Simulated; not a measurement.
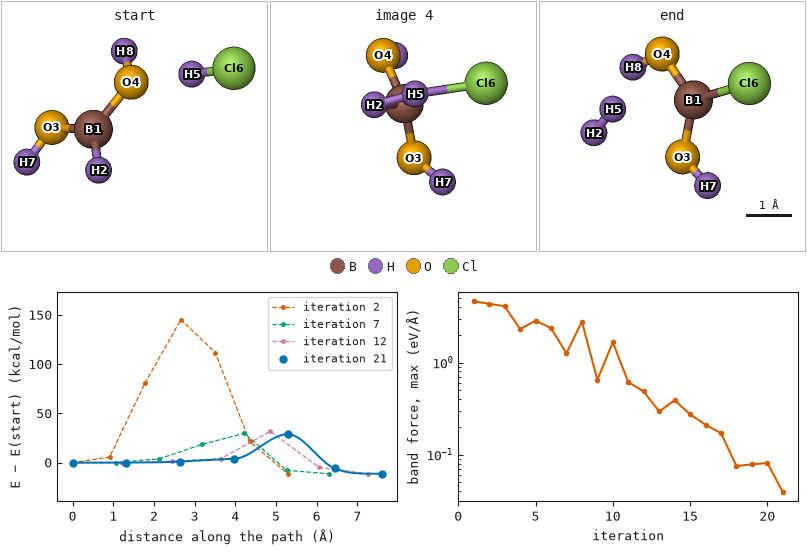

A nudged-elastic-band calculation for BH$_{4}$O$_{2}$Cl. Images are numbered from 0 (start) to 6 (end). The plot follows the band through its iterations. Style: ball-and-stick. Shown from a free direction.

Level of theory: RKS PBE0-D4/def2-SVP.

The input:
```yaml
crystal:
  periodic: [false, false, false]
  atoms:
    - {symbol: B, position_ang: [0.035798, 0.089808, -0.782995]}
    - {symbol: H, position_ang: [1.179215, 0.409505, -0.917703]}
    - {symbol: O, position_ang: [-0.833804, -0.035387, -1.816408]}
    - {symbol: O, position_ang: [-0.416005, -0.161482, 0.477863]}
    - {symbol: H, position_ang: [0.570839, -0.058583, 2.053293]}
    - {symbol: Cl, position_ang: [1.255384, 0.011751, 3.152748]}
    - {symbol: H, position_ang: [-0.445895, 0.157002, -2.671830]}
    - {symbol: H, position_ang: [-1.345531, -0.412713, 0.505032]}
basis:
  gaussian: {orbitals: def2-SVP}
hamiltonian: {xc: pbe0, dispersion: d4}
neb:
  images: 5
  climbing: true
  max_iterations: 40
  initial_path: idpp
  final_atoms:
    - {symbol: B, position_ang: [-0.691406, 0.366780, 0.229036]}
    - {symbol: H, position_ang: [2.161485, -1.075409, -0.300099]}
    - {symbol: O, position_ang: [-0.525383, 0.735167, -1.065887]}
    - {symbol: O, position_ang: [-1.330866, -0.775680, 0.552231]}
    - {symbol: H, position_ang: [2.143476, -0.934900, 0.432843]}
    - {symbol: Cl, position_ang: [-0.078750, 1.377343, 1.548451]}
    - {symbol: H, position_ang: [-0.053578, 1.564190, -1.170166]}
    - {symbol: H, position_ang: [-1.624977, -1.257591, -0.226408]}
```

Launched with:
```bash
dft run in.yaml --threads 2 --pin off --events-out ev --progress --plain --max-ram 4352MiB
```

Question: Judge this run.

Answer: The run is converged, with reservations. The band converged in 21 iterations. The largest component of the band force went from 4.6 to 0.039 eV/Å. The climbing image converged on the top of the path. Its curvatures weren't checked. The largest force component is 0.37 eV/Å at the start and 0.47 eV/Å at the end; unless such forces sit on atoms held in place, that end is no minimum, and the barrier measured from it can be far off. The first iteration put the highest image at 184.0 kcal/mol. The energy climbs by 28.9 kcal/mol to image 4 and then falls by 40.2 kcal/mol, so the end point sits at −11.3 kcal/mol.

Timing: the run behind this (8 atoms in its input) took 3.2 min (wall time) on 2 threads of Arm Neoverse V1. The host was shared, and the program was a development build.
